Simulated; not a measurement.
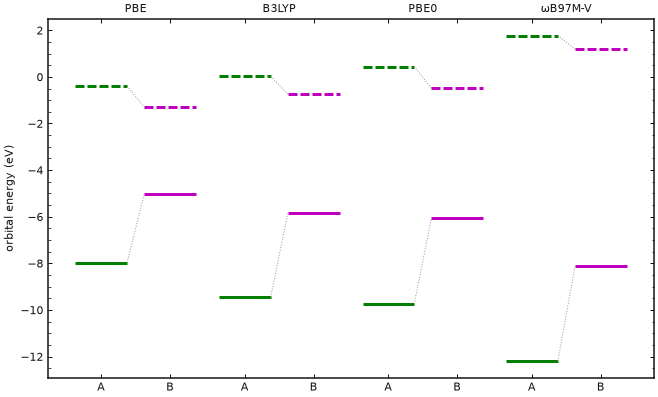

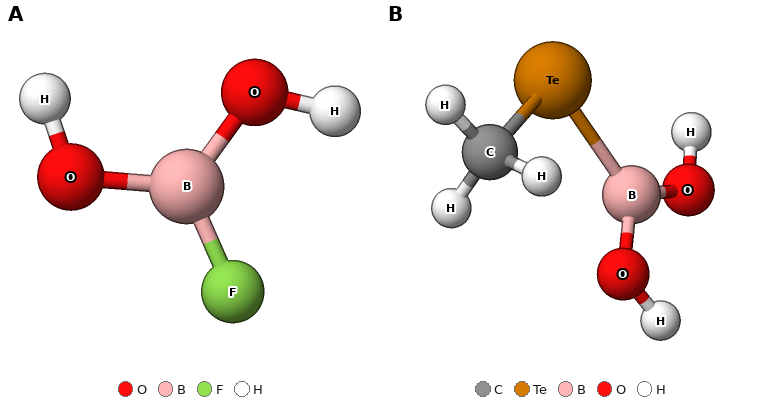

One change: A, BH₂O₂F (SMILES OB(O)F), becomes B, CH₅BO₂Te (SMILES C[Te]B(O)O). F on B is replaced by CH₃Te (bound through Te). HOMO (solid) and LUMO (dashed) computed in def2-TZVPP at PBE0-D4/def2-TZVP geometries, both minima by their frequencies, gas phase. Empty levels above zero depend strongly on the basis.

**What does the change do to HOMO and LUMO?**

PBE: the HOMO rises by 2.95 eV, the LUMO falls by 0.91 eV, and the separation goes from 7.57 to 3.72 eV. B3LYP: the HOMO rises by 3.62 eV, the LUMO falls by 0.78 eV, and the separation goes from 9.49 to 5.10 eV. PBE0: the HOMO rises by 3.68 eV, the LUMO falls by 0.94 eV, and the separation goes from 10.18 to 5.56 eV. ωB97M-V: the HOMO rises by 4.08 eV, the LUMO falls by 0.58 eV, and the separation goes from 13.98 to 9.32 eV.

**Do the functionals agree on the effect?**

They agree on the direction for both levels; the HOMO shift lies between 2.95 and 4.08 eV and the LUMO shift between −0.94 and −0.58 eV, while the separations themselves differ by up to 6.4 eV between functionals.

Caveats: core potentials past krypton; spin-orbit coupling is left out, and with Te it can shift these values; one conformer of each flexible molecule.
